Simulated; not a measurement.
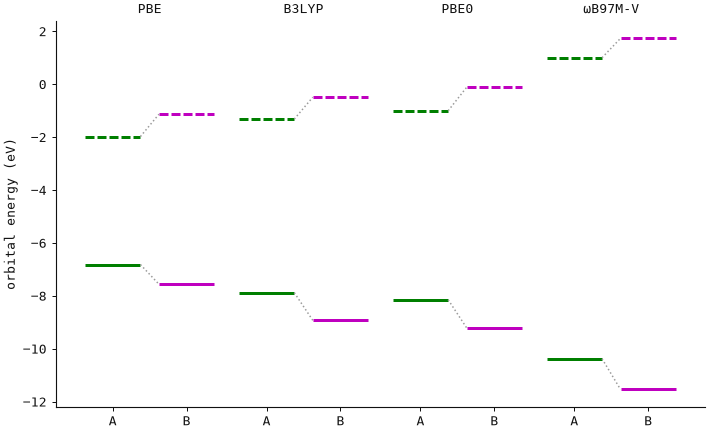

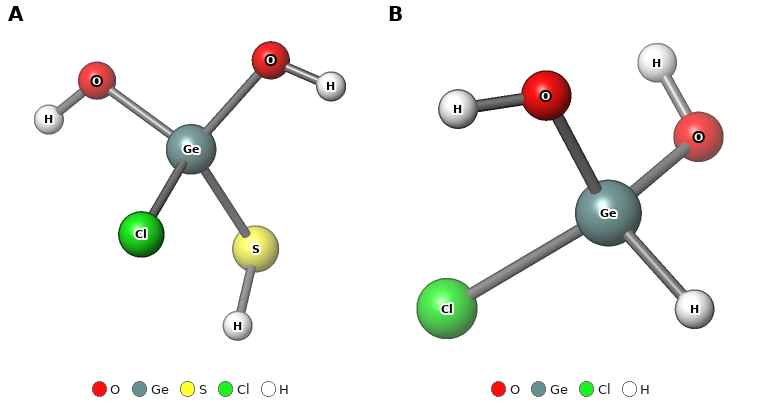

One change: A, GeH₃SO₂Cl (SMILES [OH][Ge]([OH])([SH])[Cl]), becomes B, GeH₃O₂Cl (SMILES [OH][GeH]([OH])[Cl]). SH on Ge is replaced by H. HOMO (solid) and LUMO (dashed) computed in def2-TZVPP at PBE0-D4/def2-TZVP geometries, both minima by their frequencies, gas phase. Empty levels above zero depend strongly on the basis.

> What does the change do to HOMO and LUMO?

PBE: the HOMO falls by 0.74 eV, the LUMO rises by 0.84 eV, and the separation goes from 4.84 to 6.42 eV. B3LYP: the HOMO falls by 1.05 eV, the LUMO rises by 0.83 eV, and the separation goes from 6.56 to 8.43 eV. PBE0: the HOMO falls by 1.06 eV, the LUMO rises by 0.89 eV, and the separation goes from 7.15 to 9.09 eV. ωB97M-V: the HOMO falls by 1.16 eV, the LUMO rises by 0.73 eV, and the separation goes from 11.38 to 13.27 eV.

> Do the functionals agree on the effect?

They agree on the direction for both levels; the HOMO shift lies between −1.16 and −0.74 eV and the LUMO shift between 0.73 and 0.89 eV, while the separations themselves differ by up to 6.8 eV between functionals.
